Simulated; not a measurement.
# Run report: C2H8ClGe, molecular dynamics (part 1 of 3)

- system: C2H8ClGe, multiplicity 2
- method: UKS PBE/def2-SVP

It belongs to a series of runs on one base structure; here: dynamics from the highest image of the converged band. Figures and captions count atoms from 1; the log counts them from 0 in places.

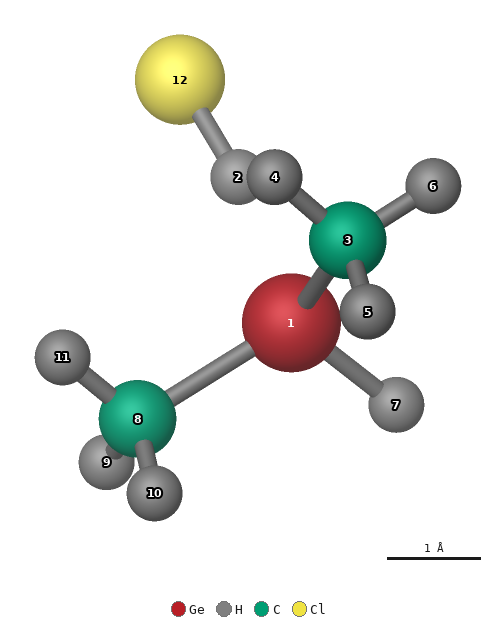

The starting structure (ball-and-stick view, seen at a tilt; atoms are numbered from 1 in the order of the input). Sticks mark near contacts. Bond lengths as drawn: Cl–H 1.37 Å, C–Ge 1.97 Å, C–H 1.11 Å and Ge–H 1.56 Å.

## Input
```yaml
crystal:
  periodic: [false, false, false]
  atoms:
    - { symbol: Ge, position_ang: [-0.02772, 0.059998, -0.04185] }
    - { symbol: H, position_ang: [0.115191, -0.170818, 2.079328] }
    - { symbol: C, position_ang: [1.826273, 0.117563, -0.7084] }
    - { symbol: H, position_ang: [2.383569, -0.776609, -0.368096] }
    - { symbol: H, position_ang: [1.819302, 0.13328, -1.818649] }
    - { symbol: H, position_ang: [2.344837, 1.024694, -0.3435] }
    - { symbol: H, position_ang: [-0.810782, 1.361604, -0.409744] }
    - { symbol: C, position_ang: [-0.983885, -1.554237, -0.644706] }
    - { symbol: H, position_ang: [-2.012411, -1.57527, -0.23564] }
    - { symbol: H, position_ang: [-1.041381, -1.558199, -1.753987] }
    - { symbol: H, position_ang: [-0.446896, -2.464096, -0.311956] }
    - { symbol: Cl, position_ang: [0.328602, -0.638209, 3.348997] }
magnetization:
  spin_polarized: true
  initial_magnetization: 1
basis:
  gaussian: { orbitals: def2-SVP }
hamiltonian:
  xc: pbe
md:
  timestep: 0.5
  n_steps: 200
  ensemble: nve
  temperature: 300.0
  initial_velocities: maxwell_boltzmann
  seed: 10224
```

Hardware: 4 threads of Arm Neoverse V1, 24 GiB of memory available, shared host.

Command:
```bash
dft run input.yaml --threads 4 --pin off --max-ram 5120MiB --backend cpu --events-out ev --progress --plain --runs-dir out
```

## The program's output
```
Engine: dft, aarch64-unknown-linux-gnu
Functional definition: PBE
  parameter kappa = 0.804
  parameter beta = 0.06672455060314922
  exchange = pbe_x(kappa = kappa, mu = beta*pi^2/3)
  correlation = pbe_c(beta = beta)
1326 factors; their error is unknown
mean field evaluation 1: about -71202.2386 eV, gradient 5.2e1 eV
mean field evaluation 2: about -71180.3314 eV, gradient 7.7e1 eV
mean field evaluation 4: about -71214.9615 eV, gradient 2.6e0 eV
mean field evaluation 8: about -71215.0024 eV, gradient 4.7e-2 eV
mean field evaluation 16: about -71214.9364 eV, gradient 7.0e-5 eV
mean field -71214.93643455 eV, -2617.1006427522 hartree, gradient 7.0e-5 eV, S^2 0.751261; 0 other end points of the search recorded, 0 dependent functions left out
the calculation of the forces begins
reference -71214.93647315 eV, -2617.1006441706 hartree; 35, 34 occupied and 83, 84 virtual orbitals, 1326 factors
md step     0: t =     0.00 fs  T =   300.0 K  F+E_penalty+E_count = -71214.93643455 eV  E_kin = 0.387780 eV  conserved = -71214.54865456 eV  (29 SCF iters)
these checks for a lower state are left out or cut short: starts, cluster_reference, orbital_swaps, neighbouring_geometries, increment
1326 factors; their error is unknown
mean field -71214.92565680 eV, -2617.1002466769 hartree, gradient 1.2e-5 eV, S^2 0.751266; 0 other end points of the search recorded, 0 dependent functions left out
the calculation of the forces begins
reference -71214.92569543 eV, -2617.1002480967 hartree; 35, 34 occupied and 83, 84 virtual orbitals, 1326 factors
md step     1: t =     0.50 fs  T =   291.8 K  F+E_penalty+E_count = -71214.92565680 eV  E_kin = 0.377130 eV  conserved = -71214.54852681 eV  (32 SCF iters)
[... from here on the SCF iterations and repeated set-up lines of each step are left out, up to the last step ...]
md step     2: t =     1.00 fs  T =   269.0 K  F+E_penalty+E_count = -71214.89570106 eV  E_kin = 0.347664 eV  conserved = -71214.54803714 eV  (32 SCF iters)
md step     3: t =     1.50 fs  T =   237.6 K  F+E_penalty+E_count = -71214.85442244 eV  E_kin = 0.307092 eV  conserved = -71214.54733061 eV  (32 SCF iters)
md step     4: t =     2.00 fs  T =   206.0 K  F+E_penalty+E_count = -71214.81293969 eV  E_kin = 0.266282 eV  conserved = -71214.54665740 eV  (31 SCF iters)
md step     5: t =     2.50 fs  T =   182.2 K  F+E_penalty+E_count = -71214.78176263 eV  E_kin = 0.235489 eV  conserved = -71214.54627336 eV  (31 SCF iters)
md step     6: t =     3.00 fs  T =   170.6 K  F+E_penalty+E_count = -71214.76689332 eV  E_kin = 0.220582 eV  conserved = -71214.54631133 eV  (31 SCF iters)
md step     7: t =     3.50 fs  T =   171.0 K  F+E_penalty+E_count = -71214.76780291 eV  E_kin = 0.221090 eV  conserved = -71214.54671339 eV  (31 SCF iters)
md step     8: t =     4.00 fs  T =   178.7 K  F+E_penalty+E_count = -71214.77827700 eV  E_kin = 0.230999 eV  conserved = -71214.54727765 eV  (31 SCF iters)
md step     9: t =     4.50 fs  T =   187.0 K  F+E_penalty+E_count = -71214.78946305 eV  E_kin = 0.241686 eV  conserved = -71214.54777683 eV  (31 SCF iters)
md step    10: t =     5.00 fs  T =   189.8 K  F+E_penalty+E_count = -71214.79339231 eV  E_kin = 0.245338 eV  conserved = -71214.54805466 eV  (31 SCF iters)
md step    11: t =     5.50 fs  T =   183.7 K  F+E_penalty+E_count = -71214.78549749 eV  E_kin = 0.237443 eV  conserved = -71214.54805417 eV  (31 SCF iters)
md step    12: t =     6.00 fs  T =   168.5 K  F+E_penalty+E_count = -71214.76561880 eV  E_kin = 0.217822 eV  conserved = -71214.54779638 eV  (31 SCF iters)
md step    13: t =     6.50 fs  T =   147.3 K  F+E_penalty+E_count = -71214.73773712 eV  E_kin = 0.190383 eV  conserved = -71214.54735413 eV  (31 SCF iters)
md step    14: t =     7.00 fs  T =   125.3 K  F+E_penalty+E_count = -71214.70881224 eV  E_kin = 0.161972 eV  conserved = -71214.54684001 eV  (31 SCF iters)
md step    15: t =     7.50 fs  T =   108.7 K  F+E_penalty+E_count = -71214.68694605 eV  E_kin = 0.140548 eV  conserved = -71214.54639816 eV  (32 SCF iters)
md step    16: t =     8.00 fs  T =   102.8 K  F+E_penalty+E_count = -71214.67907111 eV  E_kin = 0.132896 eV  conserved = -71214.54617475 eV  (32 SCF iters)
md step    17: t =     8.50 fs  T =   110.2 K  F+E_penalty+E_count = -71214.68865349 eV  E_kin = 0.142386 eV  conserved = -71214.54626733 eV  (27 SCF iters)
md step    18: t =     9.00 fs  T =   129.6 K  F+E_penalty+E_count = -71214.71420431 eV  E_kin = 0.167530 eV  conserved = -71214.54667441 eV  (32 SCF iters)
md step    19: t =     9.50 fs  T =   156.3 K  F+E_penalty+E_count = -71214.74933820 eV  E_kin = 0.202055 eV  conserved = -71214.54728315 eV  (31 SCF iters)
md step    20: t =    10.00 fs  T =   183.1 K  F+E_penalty+E_count = -71214.78455290 eV  E_kin = 0.236648 eV  conserved = -71214.54790502 eV  (30 SCF iters)
md step    21: t =    10.50 fs  T =   202.6 K  F+E_penalty+E_count = -71214.81018230 eV  E_kin = 0.261843 eV  conserved = -71214.54833934 eV  (31 SCF iters)
md step    22: t =    11.00 fs  T =   209.7 K  F+E_penalty+E_count = -71214.81953653 eV  E_kin = 0.271099 eV  conserved = -71214.54843747 eV  (31 SCF iters)
md step    23: t =    11.50 fs  T =   203.5 K  F+E_penalty+E_count = -71214.81120890 eV  E_kin = 0.263055 eV  conserved = -71214.54815437 eV  (30 SCF iters)
md step    24: t =    12.00 fs  T =   187.3 K  F+E_penalty+E_count = -71214.78973115 eV  E_kin = 0.242152 eV  conserved = -71214.54757959 eV  (30 SCF iters)
md step    25: t =    12.50 fs  T =   168.0 K  F+E_penalty+E_count = -71214.76412017 eV  E_kin = 0.217193 eV  conserved = -71214.54692698 eV  (31 SCF iters)
md step    26: t =    13.00 fs  T =   153.2 K  F+E_penalty+E_count = -71214.74453866 eV  E_kin = 0.198080 eV  conserved = -71214.54645837 eV  (30 SCF iters)
md step    27: t =    13.50 fs  T =   148.5 K  F+E_penalty+E_count = -71214.73827595 eV  E_kin = 0.191917 eV  conserved = -71214.54635866 eV  (31 SCF iters)
md step    28: t =    14.00 fs  T =   154.9 K  F+E_penalty+E_count = -71214.74692096 eV  E_kin = 0.200281 eV  conserved = -71214.54663967 eV  (31 SCF iters)
md step    29: t =    14.50 fs  T =   169.4 K  F+E_penalty+E_count = -71214.76614117 eV  E_kin = 0.218994 eV  conserved = -71214.54714718 eV  (31 SCF iters)
md step    30: t =    15.00 fs  T =   185.9 K  F+E_penalty+E_count = -71214.78797908 eV  E_kin = 0.240317 eV  conserved = -71214.54766172 eV  (32 SCF iters)
md step    31: t =    15.50 fs  T =   198.2 K  F+E_penalty+E_count = -71214.80420551 eV  E_kin = 0.256196 eV  conserved = -71214.54800928 eV  (32 SCF iters)
md step    32: t =    16.00 fs  T =   201.9 K  F+E_penalty+E_count = -71214.80907615 eV  E_kin = 0.260964 eV  conserved = -71214.54811183 eV  (32 SCF iters)
md step    33: t =    16.50 fs  T =   195.5 K  F+E_penalty+E_count = -71214.80067056 eV  E_kin = 0.252696 eV  conserved = -71214.54797434 eV  (32 SCF iters)
md step    34: t =    17.00 fs  T =   180.5 K  F+E_penalty+E_count = -71214.78092416 eV  E_kin = 0.233275 eV  conserved = -71214.54764931 eV  (31 SCF iters)
md step    35: t =    17.50 fs  T =   160.6 K  F+E_penalty+E_count = -71214.75484302 eV  E_kin = 0.207630 eV  conserved = -71214.54721297 eV  (31 SCF iters)
md step    36: t =    18.00 fs  T =   141.2 K  F+E_penalty+E_count = -71214.72926709 eV  E_kin = 0.182506 eV  conserved = -71214.54676094 eV  (32 SCF iters)
md step    37: t =    18.50 fs  T =   127.6 K  F+E_penalty+E_count = -71214.71130774 eV  E_kin = 0.164905 eV  conserved = -71214.54640281 eV  (32 SCF iters)
md step    38: t =    19.00 fs  T =   124.0 K  F+E_penalty+E_count = -71214.70657642 eV  E_kin = 0.160332 eV  conserved = -71214.54624398 eV  (32 SCF iters)
md step    39: t =    19.50 fs  T =   132.4 K  F+E_penalty+E_count = -71214.71752990 eV  E_kin = 0.171181 eV  conserved = -71214.54634900 eV  (29 SCF iters)
md step    40: t =    20.00 fs  T =   151.5 K  F+E_penalty+E_count = -71214.74248814 eV  E_kin = 0.195780 eV  conserved = -71214.54670801 eV  (31 SCF iters)
md step    41: t =    20.50 fs  T =   176.8 K  F+E_penalty+E_count = -71214.77582267 eV  E_kin = 0.228594 eV  conserved = -71214.54722841 eV  (31 SCF iters)
md step    42: t =    21.00 fs  T =   202.4 K  F+E_penalty+E_count = -71214.80942704 eV  E_kin = 0.261668 eV  conserved = -71214.54775935 eV  (31 SCF iters)
md step    43: t =    21.50 fs  T =   222.0 K  F+E_penalty+E_count = -71214.83508347 eV  E_kin = 0.286946 eV  conserved = -71214.54813781 eV  (31 SCF iters)
md step    44: t =    22.00 fs  T =   231.1 K  F+E_penalty+E_count = -71214.84701057 eV  E_kin = 0.298773 eV  conserved = -71214.54823801 eV  (31 SCF iters)
md step    45: t =    22.50 fs  T =   228.8 K  F+E_penalty+E_count = -71214.84380076 eV  E_kin = 0.295784 eV  conserved = -71214.54801657 eV  (31 SCF iters)
md step    46: t =    23.00 fs  T =   217.8 K  F+E_penalty+E_count = -71214.82903753 eV  E_kin = 0.281493 eV  conserved = -71214.54754417 eV  (32 SCF iters)
md step    47: t =    23.50 fs  T =   203.6 K  F+E_penalty+E_count = -71214.81013541 eV  E_kin = 0.263134 eV  conserved = -71214.54700110 eV  (32 SCF iters)
md step    48: t =    24.00 fs  T =   192.6 K  F+E_penalty+E_count = -71214.79552680 eV  E_kin = 0.248912 eV  conserved = -71214.54661464 eV  (31 SCF iters)
md step    49: t =    24.50 fs  T =   189.3 K  F+E_penalty+E_count = -71214.79119149 eV  E_kin = 0.244641 eV  conserved = -71214.54655039 eV  (31 SCF iters)
md step    50: t =    25.00 fs  T =   194.4 K  F+E_penalty+E_count = -71214.79814848 eV  E_kin = 0.251324 eV  conserved = -71214.54682426 eV  (31 SCF iters)
md step    51: t =    25.50 fs  T =   204.9 K  F+E_penalty+E_count = -71214.81219369 eV  E_kin = 0.264891 eV  conserved = -71214.54730267 eV  (32 SCF iters)
md step    52: t =    26.00 fs  T =   215.2 K  F+E_penalty+E_count = -71214.82589999 eV  E_kin = 0.278115 eV  conserved = -71214.54778513 eV  (31 SCF iters)
md step    53: t =    26.50 fs  T =   219.4 K  F+E_penalty+E_count = -71214.83167724 eV  E_kin = 0.283574 eV  conserved = -71214.54810297 eV  (32 SCF iters)
md step    54: t =    27.00 fs  T =   213.7 K  F+E_penalty+E_count = -71214.82441972 eV  E_kin = 0.276247 eV  conserved = -71214.54817223 eV  (32 SCF iters)
md step    55: t =    27.50 fs  T =   197.2 K  F+E_penalty+E_count = -71214.80290606 eV  E_kin = 0.254916 eV  conserved = -71214.54799015 eV  (32 SCF iters)
md step    56: t =    28.00 fs  T =   172.0 K  F+E_penalty+E_count = -71214.76992128 eV  E_kin = 0.222311 eV  conserved = -71214.54760991 eV  (32 SCF iters)
md step    57: t =    28.50 fs  T =   142.6 K  F+E_penalty+E_count = -71214.73144565 eV  E_kin = 0.184325 eV  conserved = -71214.54712027 eV  (30 SCF iters)
md step    58: t =    29.00 fs  T =   115.0 K  F+E_penalty+E_count = -71214.69522162 eV  E_kin = 0.148585 eV  conserved = -71214.54663669 eV  (30 SCF iters)
md step    59: t =    29.50 fs  T =    94.8 K  F+E_penalty+E_count = -71214.66888522 eV  E_kin = 0.122598 eV  conserved = -71214.54628765 eV  (31 SCF iters)
md step    60: t =    30.00 fs  T =    86.4 K  F+E_penalty+E_count = -71214.65792030 eV  E_kin = 0.111736 eV  conserved = -71214.54618384 eV  (26 SCF iters)
md step    61: t =    30.50 fs  T =    90.9 K  F+E_penalty+E_count = -71214.66393316 eV  E_kin = 0.117557 eV  conserved = -71214.54637645 eV  (26 SCF iters)
md step    62: t =    31.00 fs  T =   106.0 K  F+E_penalty+E_count = -71214.68388973 eV  E_kin = 0.137064 eV  conserved = -71214.54682617 eV  (30 SCF iters)
md step    63: t =    31.50 fs  T =   126.4 K  F+E_penalty+E_count = -71214.71076827 eV  E_kin = 0.163363 eV  conserved = -71214.54740568 eV  (31 SCF iters)
md step    64: t =    32.00 fs  T =   145.2 K  F+E_penalty+E_count = -71214.73557977 eV  E_kin = 0.187645 eV  conserved = -71214.54793519 eV  (30 SCF iters)
md step    65: t =    32.50 fs  T =   156.2 K  F+E_penalty+E_count = -71214.75019692 eV  E_kin = 0.201961 eV  conserved = -71214.54823618 eV  (30 SCF iters)
md step    66: t =    33.00 fs  T =   156.2 K  F+E_penalty+E_count = -71214.75014190 eV  E_kin = 0.201954 eV  conserved = -71214.54818763 eV  (30 SCF iters)
md step    67: t =    33.50 fs  T =   145.9 K  F+E_penalty+E_count = -71214.73642112 eV  E_kin = 0.188641 eV  conserved = -71214.54778019 eV  (32 SCF iters)
md step    68: t =    34.00 fs  T =   130.3 K  F+E_penalty+E_count = -71214.71557272 eV  E_kin = 0.168422 eV  conserved = -71214.54715053 eV  (32 SCF iters)
md step    69: t =    34.50 fs  T =   116.8 K  F+E_penalty+E_count = -71214.69747156 eV  E_kin = 0.150917 eV  conserved = -71214.54655411 eV  (32 SCF iters)
md step    70: t =    35.00 fs  T =   112.3 K  F+E_penalty+E_count = -71214.69137224 eV  E_kin = 0.145115 eV  conserved = -71214.54625729 eV  (32 SCF iters)
md step    71: t =    35.50 fs  T =   120.3 K  F+E_penalty+E_count = -71214.70186067 eV  E_kin = 0.155468 eV  conserved = -71214.54639295 eV  (32 SCF iters)
md step    72: t =    36.00 fs  T =   139.2 K  F+E_penalty+E_count = -71214.72684443 eV  E_kin = 0.179958 eV  conserved = -71214.54688623 eV  (32 SCF iters)
md step    73: t =    36.50 fs  T =   163.4 K  F+E_penalty+E_count = -71214.75865949 eV  E_kin = 0.211148 eV  conserved = -71214.54751163 eV  (32 SCF iters)
md step    74: t =    37.00 fs  T =   185.2 K  F+E_penalty+E_count = -71214.78747392 eV  E_kin = 0.239446 eV  conserved = -71214.54802754 eV  (32 SCF iters)
md step    75: t =    37.50 fs  T =   198.6 K  F+E_penalty+E_count = -71214.80501992 eV  E_kin = 0.256738 eV  conserved = -71214.54828222 eV  (31 SCF iters)
md step    76: t =    38.00 fs  T =   200.2 K  F+E_penalty+E_count = -71214.80703481 eV  E_kin = 0.258794 eV  conserved = -71214.54824065 eV  (31 SCF iters)
md step    77: t =    38.50 fs  T =   190.3 K  F+E_penalty+E_count = -71214.79393179 eV  E_kin = 0.245979 eV  conserved = -71214.54795258 eV  (31 SCF iters)
md step    78: t =    39.00 fs  T =   172.2 K  F+E_penalty+E_count = -71214.77010168 eV  E_kin = 0.222591 eV  conserved = -71214.54751112 eV  (31 SCF iters)
md step    79: t =    39.50 fs  T =   151.2 K  F+E_penalty+E_count = -71214.74245246 eV  E_kin = 0.195424 eV  conserved = -71214.54702796 eV  (31 SCF iters)
md step    80: t =    40.00 fs  T =   133.1 K  F+E_penalty+E_count = -71214.71860565 eV  E_kin = 0.171986 eV  conserved = -71214.54661937 eV  (32 SCF iters)
md step    81: t =    40.50 fs  T =   122.7 K  F+E_penalty+E_count = -71214.70501056 eV  E_kin = 0.158621 eV  conserved = -71214.54638998 eV  (30 SCF iters)
md step    82: t =    41.00 fs  T =   122.9 K  F+E_penalty+E_count = -71214.70527160 eV  E_kin = 0.158864 eV  conserved = -71214.54640712 eV  (31 SCF iters)
md step    83: t =    41.50 fs  T =   133.4 K  F+E_penalty+E_count = -71214.71910111 eV  E_kin = 0.172427 eV  conserved = -71214.54667388 eV  (31 SCF iters)
md step    84: t =    42.00 fs  T =   151.0 K  F+E_penalty+E_count = -71214.74228693 eV  E_kin = 0.195165 eV  conserved = -71214.54712178 eV  (31 SCF iters)
md step    85: t =    42.50 fs  T =   170.3 K  F+E_penalty+E_count = -71214.76778844 eV  E_kin = 0.220162 eV  conserved = -71214.54762693 eV  (31 SCF iters)
md step    86: t =    43.00 fs  T =   185.4 K  F+E_penalty+E_count = -71214.78770813 eV  E_kin = 0.239666 eV  conserved = -71214.54804171 eV  (32 SCF iters)
md step    87: t =    43.50 fs  T =   191.4 K  F+E_penalty+E_count = -71214.79563260 eV  E_kin = 0.247402 eV  conserved = -71214.54823071 eV  (32 SCF iters)
```

Time and hardware: the PBE/def2-SVP dynamics run behind this (12 atoms in its input) took 6.7 min of wall time on 4 threads of Arm Neoverse V1. The machine was shared, and the program was a development build.
